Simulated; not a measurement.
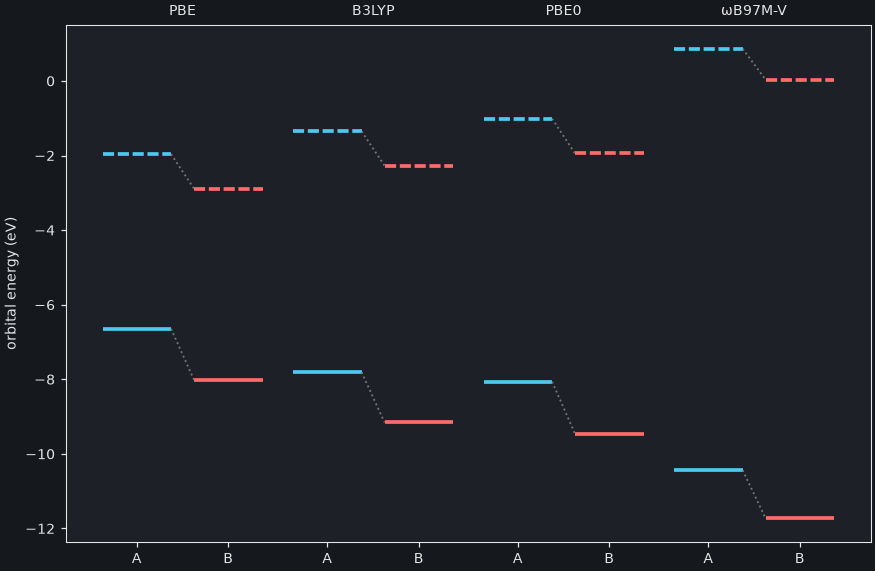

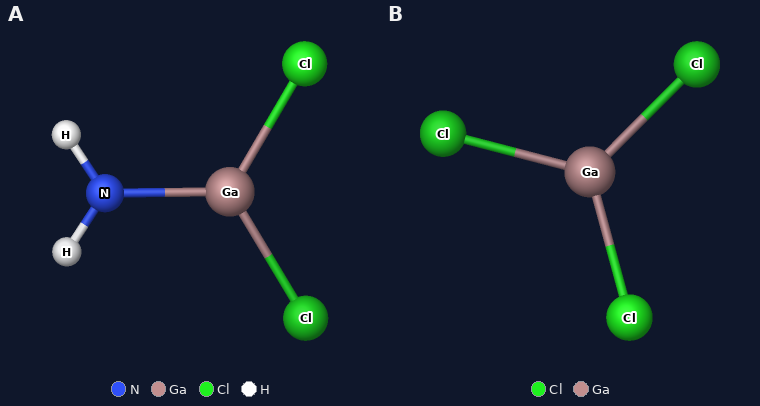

One change: A, GaNH₂Cl₂ (SMILES [NH2][Ga]([Cl])[Cl]), becomes B, GaCl₃ (SMILES [Cl][Ga]([Cl])[Cl]). NH₂ on Ga is replaced by Cl. HOMO (solid) and LUMO (dashed) computed in def2-TZVPP at PBE0-D4/def2-TZVP geometries, both minima by their frequencies, gas phase. Empty levels above zero depend strongly on the basis.

> What does the change do to HOMO and LUMO?

PBE: the HOMO falls by 1.36 eV, the LUMO falls by 0.92 eV, and the separation goes from 4.69 to 5.13 eV. B3LYP: the HOMO falls by 1.34 eV, the LUMO falls by 0.92 eV, and the separation goes from 6.46 to 6.89 eV. PBE0: the HOMO falls by 1.40 eV, the LUMO falls by 0.93 eV, and the separation goes from 7.05 to 7.52 eV. ωB97M-V: the HOMO falls by 1.29 eV, the LUMO falls by 0.82 eV, and the separation goes from 11.30 to 11.76 eV.

> Do the functionals agree on the effect?

They agree on the direction for both levels; the HOMO shift lies between −1.40 and −1.29 eV and the LUMO shift between −0.93 and −0.82 eV, while the separations themselves differ by up to 6.6 eV between functionals.
